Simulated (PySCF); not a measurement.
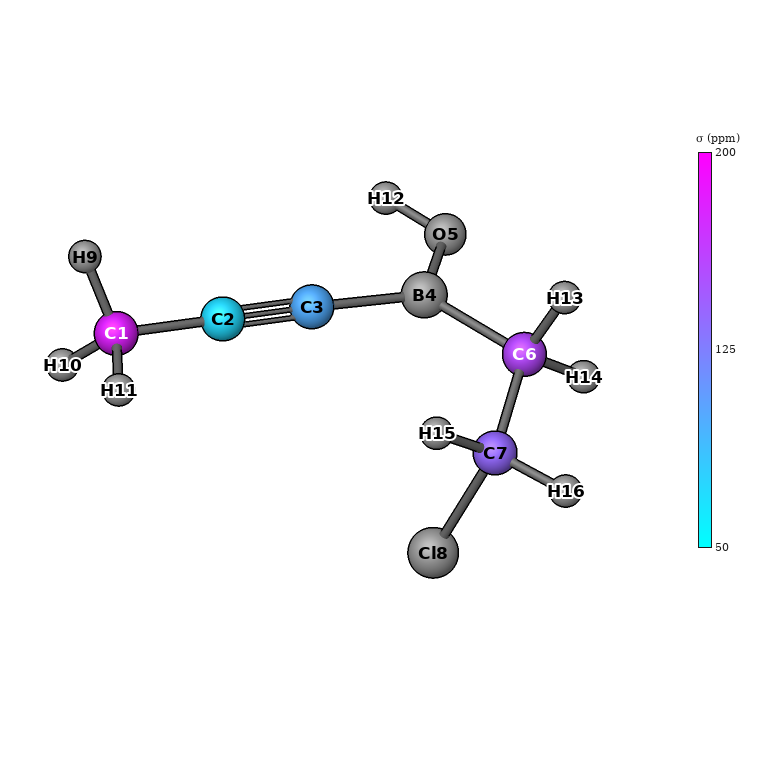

Atoms are coloured by their isotropic NMR shieldings (C only, the others grey). Computed geometry: GFN2-xTB optimisation. No frequency run is at hand to confirm it as a minimum. Method: GIAO PBE0/pcSseg-1 NMR shielding, non-relativistic, gas phase (PySCF 2.14.0).

Which C atom is the most shielded (lowest chemical shift)?

C1 (180.9 ppm).

Which C atom is the least shielded (highest chemical shift)?

C2 (71.6 ppm).

How wide is the range of C shifts?

109.3 ppm.

List the isotropic NMR shieldings of the C atoms.

```
atom  σ (ppm)
  C1    180.9
  C2     71.6
  C3     98.1
  C6    157.4
  C7    137.5
```

The geometry is semi-empirical. Around B such bond lengths and angles can be off by a tenth of an ångström or more and by several degrees, and values that hang on the shape move with them.

The PBE0/pcSseg-1 NMR shielding run behind this (16 atoms in its input) took 32 s on one thread of Arm Neoverse V2, with a peak memory of 0.83 GiB. The host was shared, so the time is rough.
